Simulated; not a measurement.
**Nudged elastic band of BNH₆SO (part 2 of 2)**

Continued. System: BNH₆SO. Method: RKS PBE0-D4/6-31G*. It belongs to a series of runs on one base structure; here: band between the two ends.

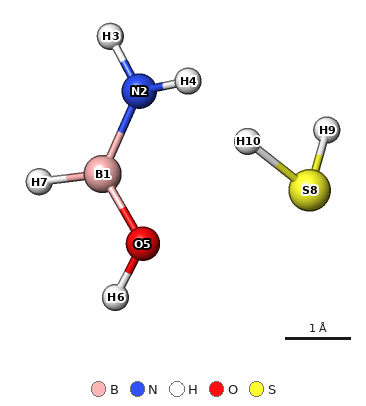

*The structure as given in the input (ball-and-stick view, seen at a tilt; atoms are numbered from 1 in the order of the input).*

**The last band as extended XYZ, continued**
```
10
Properties=species:S:1:pos:R:3:forces:R:3 image=7 energy=-15139.36156
B    -0.0218    0.3305    0.2193   -0.0227   0.0552   0.0074
N    -0.0821    0.1082    1.8597    0.0002   0.0024  -0.0027
H    -0.8474   -0.4844    2.1741    0.0126  -0.0289  -0.0074
H     0.8053   -0.2977    2.1596    0.0096  -0.0308  -0.0388
O     1.2752   -0.1718   -0.0877   -0.0143   0.0300   0.0135
H     1.3954   -0.2253   -1.0414   -0.0128   0.0265   0.0124
H    -0.9926   -0.2268   -0.2542   -0.0189   0.0232   0.0347
S    -0.1515    2.2709    0.0305    0.0198  -0.0233  -0.0847
H    -1.4931    2.3814    0.1098    0.0184  -0.0202  -0.0813
H    -0.1751    1.0372    2.2710    0.0081  -0.0342   0.1467
10
Properties=species:S:1:pos:R:3:forces:R:3 image=8 energy=-15139.40708
B    -0.0494    0.3629    0.2475   -0.0023   0.0001   0.0043
N    -0.1030    0.0575    1.8752    0.0009   0.0006  -0.0070
H    -0.7058   -0.7276    2.1137    0.0211  -0.0274   0.0014
H     0.8535   -0.1659    2.1550    0.0092   0.0194   0.0022
O     1.2084   -0.2291   -0.0772   -0.0048  -0.0124   0.0027
H     1.4015   -0.1022   -1.0120   -0.0117   0.0120   0.0012
H    -1.0682   -0.1121   -0.2171   -0.0126   0.0104   0.0095
S    -0.0466    2.2921    0.0684    0.0113   0.0010  -0.0019
H    -1.3724    2.4595   -0.0955    0.0113   0.0085  -0.0260
H    -0.4057    0.8870    2.3831   -0.0225  -0.0123   0.0135
10
Properties=species:S:1:pos:R:3:forces:R:3 image=9 energy=-15139.44078
B    -0.0623    0.3719    0.2546    0.0000  -0.0032   0.0018
N    -0.1218    0.0310    1.8653   -0.0002  -0.0008  -0.0018
H    -0.4817   -0.9059    2.0434    0.0266  -0.0160  -0.0029
H     0.8383    0.0755    2.2105    0.0008   0.0294   0.0070
O     1.1565   -0.2843   -0.0937   -0.0094  -0.0061  -0.0039
H     1.3786   -0.0894   -1.0102   -0.0066  -0.0032  -0.0005
H    -1.1142   -0.0309   -0.2059   -0.0074   0.0071   0.0047
S     0.0500    2.2996    0.1247    0.0102   0.0003   0.0020
H    -1.2513    2.5408   -0.1208    0.0115   0.0072  -0.0043
H    -0.6798    0.7141    2.3728   -0.0256  -0.0145  -0.0021
10
Properties=species:S:1:pos:R:3:forces:R:3 image=10 energy=-15139.45921
B    -0.0708    0.3770    0.2541   -0.0009   0.0046   0.0006
N    -0.1317    0.0183    1.8546   -0.0011   0.0060   0.0057
H    -0.2187   -0.9894    1.9892    0.0025   0.0002   0.0035
H     0.7425    0.3235    2.2843   -0.0099  -0.0023  -0.0034
O     1.1105   -0.3304   -0.1190   -0.0055   0.0009  -0.0002
H     1.3382   -0.1166   -1.0298    0.0027  -0.0033  -0.0012
H    -1.1486    0.0311   -0.1958    0.0076   0.0034   0.0029
S     0.1392    2.2976    0.1564   -0.0037  -0.0058  -0.0025
H    -1.1467    2.6191   -0.0751    0.0000   0.0049   0.0004
H    -0.9016    0.4920    2.3219    0.0083  -0.0087  -0.0057
```

The run was set up as follows.

**The input**
```yaml
crystal:
  periodic: [false, false, false]
  atoms:
    - { symbol: B, position_ang: [0.15568, -0.65642, 0.379627] }
    - { symbol: "N", position_ang: [-0.047769, -0.379438, 1.745264] }
    - { symbol: H, position_ang: [-0.820968, -0.762437, 2.264048] }
    - { symbol: H, position_ang: [0.676854, 0.026231, 2.32094] }
    - { symbol: O, position_ang: [1.301041, -0.186905, -0.206383] }
    - { symbol: H, position_ang: [1.312485, -0.372239, -1.150921] }
    - { symbol: H, position_ang: [-0.68286, -1.257109, -0.23903] }
    - { symbol: S, position_ang: [-0.317255, 3.003233, 0.378794] }
    - { symbol: H, position_ang: [-1.430139, 3.498356, 0.950562] }
    - { symbol: H, position_ang: [-0.43477, 1.809027, 0.998001] }
basis:
  gaussian: { orbitals: "6-31G*" }
hamiltonian:
  xc: pbe0
  dispersion: d4
neb:
  order_check: false
  images: 9
  f_tol: 0.03
  max_iterations: 60
  final_atoms:
    - { symbol: B, position_ang: [-0.07083538, 0.37702894, 0.25410623] }
    - { symbol: "N", position_ang: [-0.13168152, 0.01827435, 1.85460854] }
    - { symbol: H, position_ang: [-0.2187011, -0.98939961, 1.98919071] }
    - { symbol: H, position_ang: [0.7425455, 0.32353094, 2.2843241] }
    - { symbol: O, position_ang: [1.11047305, -0.33035869, -0.11896828] }
    - { symbol: H, position_ang: [1.33822582, -0.11658332, -1.02981746] }
    - { symbol: H, position_ang: [-1.14863841, 0.03111432, -0.19575379] }
    - { symbol: S, position_ang: [0.13919771, 2.29756273, 0.15641258] }
    - { symbol: H, position_ang: [-1.14668875, 2.61913116, -0.07514401] }
    - { symbol: H, position_ang: [-0.90159792, 0.49199818, 2.32194339] }
  initial_path:
    images:
      - { positions_ang: [[0.15568, -0.65642, 0.379627], [-0.047769, -0.379438, 1.745264], [-0.820968, -0.762437, 2.264048], [0.676854, 0.026231, 2.32094], [1.301041, -0.186905, -0.206383], [1.312485, -0.372239, -1.150921], [-0.68286, -1.257109, -0.23903], [-0.317255, 3.003233, 0.378794], [-1.430139, 3.498356, 0.950562], [-0.43477, 1.809027, 0.998001]] }
      - { positions_ang: [[0.12625083, -0.52460896, 0.30344409], [-0.03981674, -0.30430198, 1.77593713], [-0.83445409, -0.66607609, 2.29524957], [0.71411409, 0.0748948, 2.34418346], [1.28797563, -0.14746564, -0.30422799], [1.35818715, -0.48574625, -1.09094753], [-0.74963536, -1.00565167, -0.31227368], [-0.30987215, 2.81442544, 0.44178471], [-1.46023941, 3.29425604, 0.83789404], [-0.38021096, 1.67257331, 1.14985819]] }
      - { positions_ang: [[0.09682166, -0.39279792, 0.22726117], [-0.03186448, -0.22916595, 1.80661026], [-0.84794018, -0.56971518, 2.32645115], [0.75137418, 0.1235586, 2.36742691], [1.27491027, -0.10802627, -0.40207298], [1.4038893, -0.5992535, -1.03097405], [-0.81641072, -0.75419434, -0.38551736], [-0.3024893, 2.62561788, 0.50477543], [-1.49033982, 3.09015607, 0.72522608], [-0.32565192, 1.53611962, 1.30171539]] }
      - { positions_ang: [[0.06739249, -0.26098688, 0.15107826], [-0.02391221, -0.15402993, 1.8372834], [-0.86142626, -0.47335427, 2.35765272], [0.78863427, 0.17222241, 2.39067037], [1.2618449, -0.06858691, -0.49991797], [1.44959146, -0.71276076, -0.97100058], [-0.88318608, -0.50273701, -0.45876104], [-0.29510645, 2.43681032, 0.56776614], [-1.52044023, 2.88605611, 0.61255812], [-0.27109288, 1.39966592, 1.45357258]] }
      - { positions_ang: [[0.03796332, -0.12917584, 0.07489534], [-0.01595995, -0.07889391, 1.86795653], [-0.87491235, -0.37699337, 2.38885429], [0.82589437, 0.22088621, 2.41391382], [1.24877954, -0.02914755, -0.59776296], [1.49529361, -0.82626801, -0.91102711], [-0.94996145, -0.25127968, -0.53200472], [-0.28772361, 2.24800276, 0.63075686], [-1.55054064, 2.68195615, 0.49989017], [-0.21653384, 1.26321223, 1.60542978]] }
      - { positions_ang: [[0.00853415, 0.0026352, -0.00128757], [-0.00800769, -0.00375789, 1.89862966], [-0.88839844, -0.28063246, 2.42005586], [0.86315446, 0.26955001, 2.43715728], [1.23571417, 0.01029182, -0.69560794], [1.54099576, -0.93977526, -0.85105364], [-1.01673681, 0.00017765, -0.6052484], [-0.28034076, 2.0591952, 0.69374757], [-1.58064105, 2.47785618, 0.38722221], [-0.1619748, 1.12675854, 1.75728697]] }
      - { positions_ang: [[-0.00733976, 0.07751395, 0.04979119], [-0.03274245, 0.00064856, 1.88982544], [-0.75445897, -0.42238589, 2.33388283], [0.83903266, 0.2803462, 2.40659064], [1.21066595, -0.05783829, -0.58028001], [1.50044177, -0.77513687, -0.8868064], [-1.04311713, 0.00636498, -0.52334948], [-0.19643306, 2.10686871, 0.58628057], [-1.49385059, 2.50611118, 0.29474896], [-0.30989942, 0.99980647, 1.87021826]] }
      - { positions_ang: [[-0.02321366, 0.1523927, 0.10086995], [-0.05747722, 0.00505501, 1.88102121], [-0.6205195, -0.56413932, 2.2477098], [0.81491087, 0.29114238, 2.37602401], [1.18561772, -0.12596839, -0.46495208], [1.45988779, -0.61049849, -0.92255917], [-1.06949745, 0.01255232, -0.44145056], [-0.11252537, 2.15454221, 0.47881357], [-1.40706013, 2.53436617, 0.20227572], [-0.45782405, 0.8728544, 1.98314954]] }
      - { positions_ang: [[-0.03908757, 0.22727145, 0.15194871], [-0.08221199, 0.00946146, 1.87221699], [-0.48658004, -0.70589275, 2.16153677], [0.79078908, 0.30193857, 2.34545737], [1.1605695, -0.19409849, -0.34962415], [1.4193338, -0.4458601, -0.95831193], [-1.09587777, 0.01873965, -0.35955164], [-0.02861768, 2.20221572, 0.37134657], [-1.32026967, 2.56262117, 0.10980248], [-0.60574867, 0.74590233, 2.09608083]] }
      - { positions_ang: [[-0.05496147, 0.30215019, 0.20302747], [-0.10694675, 0.01386791, 1.86341277], [-0.35264057, -0.84764618, 2.07536374], [0.76666729, 0.31273475, 2.31489074], [1.13552127, -0.26222859, -0.23429621], [1.37877981, -0.28122171, -0.9940647], [-1.12225809, 0.02492698, -0.27765272], [0.05529001, 2.24988923, 0.26387957], [-1.23347921, 2.59087616, 0.01732923], [-0.75367329, 0.61895026, 2.20901211]] }
      - { positions_ang: [[-0.07083538, 0.37702894, 0.25410623], [-0.13168152, 0.01827435, 1.85460854], [-0.2187011, -0.98939961, 1.98919071], [0.7425455, 0.32353094, 2.2843241], [1.11047305, -0.33035869, -0.11896828], [1.33822582, -0.11658332, -1.02981746], [-1.14863841, 0.03111432, -0.19575379], [0.13919771, 2.29756273, 0.15641258], [-1.14668875, 2.61913116, -0.07514401], [-0.90159792, 0.49199818, 2.32194339]] }
```

Launch command:
```bash
dft run input.yaml --threads 1 --pin off --max-ram 2048MiB --backend cpu --events-out ev --progress --plain --runs-dir out
```

**Summary**

- outcome: converged
- highest image above the start: 0.923 eV
- highest image above the end: 1.064 eV
- hardware: 1 thread of Arm Neoverse V1, 24 GiB of memory available, shared host
- wall time: 8.1 min
- peak memory: 0.17 GiB

**Remarks**

Whether the highest image is a saddle point, and of what order, was not checked.
